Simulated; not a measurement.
AlH₃ and related structures: several calculations on one system

## 1. Relaxation

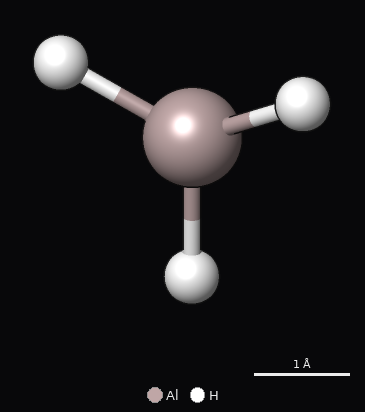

This is the input geometry for a relaxation of AlH3. Style: ball-and-stick. Shown from a free direction.

It is one of the separated products of a reaction.

Theory: RKS PBE0-D4/def2-TZVP.

The input:
```yaml
crystal:
  periodic: [false, false, false]
  atoms:
    - {symbol: Al, position_ang: [-1.003821, 0.606703, 1.335856]}
    - {symbol: H, position_ang: [-2.252654, 0.247181, 0.406746]}
    - {symbol: H, position_ang: [-0.352848, -0.574935, 2.185403]}
    - {symbol: H, position_ang: [-0.858033, 2.114182, 1.833223]}
basis:
  gaussian: {orbitals: def2-TZVP}
hamiltonian: {xc: pbe0, dispersion: d4}
relax: {f_tol: 0.005, max_steps: 200}
```

What does the optimiser find from here?

Over 4 geometry steps the energy falls by 10.2 kJ/mol. The largest force component goes from 0.79 to under 0.0001 eV/Å. Al1 moves most after the best rigid fit: 0.15 Å. By element the largest moves are Al 0.15 Å, H 0.05 Å. Among the contacts that change: Al1–H2 1.598 → 1.586 Å, Al1–H3 1.594 → 1.586 Å. Among the angles between lasting bonds that change: H2–Al1–H3 117.5° → 120.0°. The run took about 2.9 core-seconds on a shared host.

Final geometry:

```xyz
4

Al   -1.1168    0.5983    1.4403
H    -2.2254    0.2477    0.3619
H    -0.3105   -0.5650    2.1555
H    -0.8147    2.1121    1.8036
```

After the run, drawn alike:

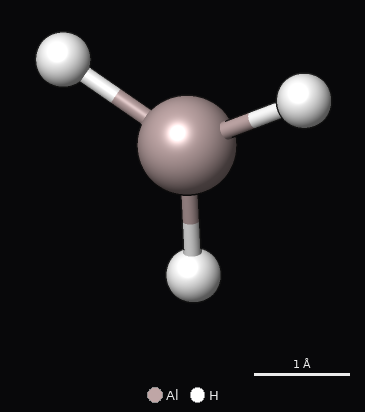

## 2. Relaxation

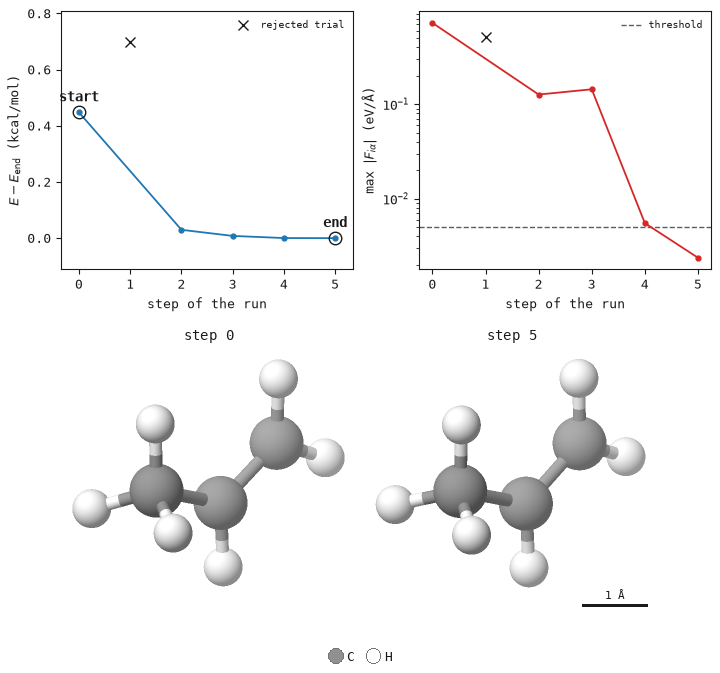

First and last geometry of a relaxation of C₃H₆, with the history of the run. The picture is a ball-and-stick view, seen from a free direction.

It is one of the separated products of a reaction.

All numbers below come from an electronic-structure code, RKS PBE0-D4/def2-TZVP. (force threshold 0.005 eV/Å; at most 200 steps)

**What do the curves and the structures tell?**

It converged. Over 4 accepted moves (5 points after the start) the energy falls by 0.45 kcal/mol. Largest force component: 0.73 eV/Å at the start, 0.0024 eV/Å at the end. The line search rejected the trial step at point 1 of the run, counted from 0. An H atom moves most after the best rigid fit: 0.077 Å. By element the largest moves are H 0.077 Å, C 0.044 Å. Near-neighbour distances that change, for instance: C–C 1.343 → 1.325 Å. The run took about 20 core-seconds on a shared host.

```csv
step,"E − E(0), kcal/mol","largest force component, eV/Å",note
0,0.00,0.7264,
1,0.25,0.5140,rejected
2,-0.42,0.1267,
3,-0.44,0.1440,
4,-0.45,0.0055,
5,-0.45,0.0024,
```

## 3. Reaction

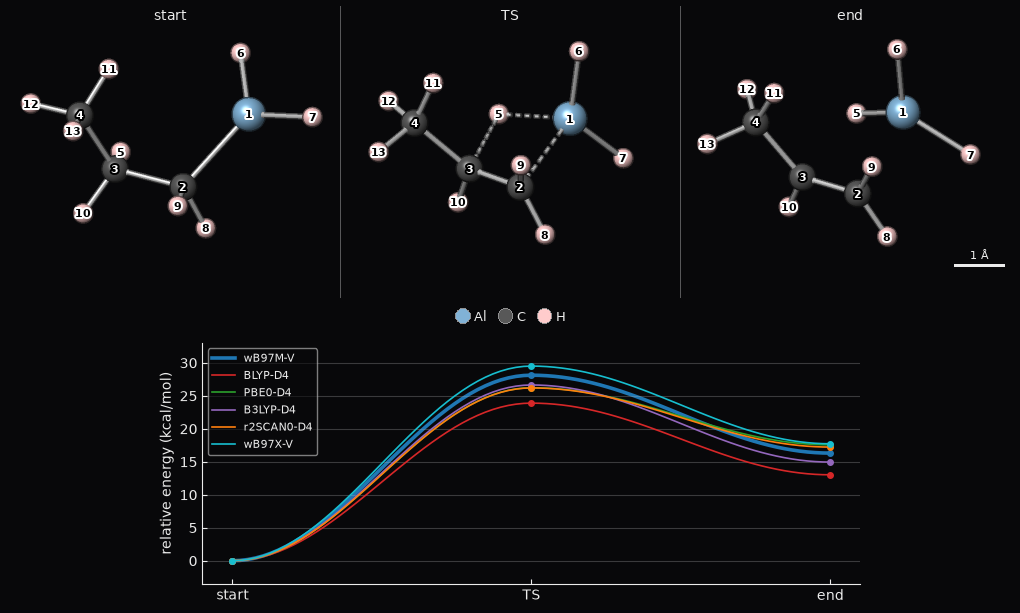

A reaction step of C3H9Al, with its energy diagram. A ball-and-stick model, seen at a tilt. Dashed sticks mark bonds that form or break.

Stationary points at PBE0-D4/def2-TZVP, single-point energies with wB97M-V, BLYP-D4, PBE0-D4, B3LYP-D4, r2SCAN0-D4, wB97X-V (def2-TZVPP where no basis is named). The energies are electronic, without zero-point or thermal terms, and both ends are the minima reached downhill from the saddle, with any fragments still in contact.

**What happens, and what does it cost?**

Counted by bonded pieces, the start holds C₃H₉Al and the end holds AlH₃ + C₃H₆. From the start over the saddle to the end, a bond forms: Al1–H5 (3.13 → 1.66 → 1.60 Å). Bonds break: Al1–C2 (1.96 → 2.12 → 2.45 Å), C3–H5 (1.10 → 1.75 → 2.77 Å). The saddle has one imaginary mode, 683i cm⁻¹. With wB97M-V the barrier is 28.1 kcal/mol from the start and 11.8 kcal/mol from the end, and the end lies 16.3 kcal/mol above the start.

```csv
level,barrier from the start (kcal/mol),barrier from the end (kcal/mol),the end less the start (kcal/mol)
wB97M-V,28.1,11.8,16.3
BLYP-D4,23.9,10.9,13.0
PBE0-D4,26.2,8.7,17.6
B3LYP-D4,26.6,11.7,15.0
r2SCAN0-D4,26.2,9.0,17.2
wB97X-V,29.5,11.8,17.7
```
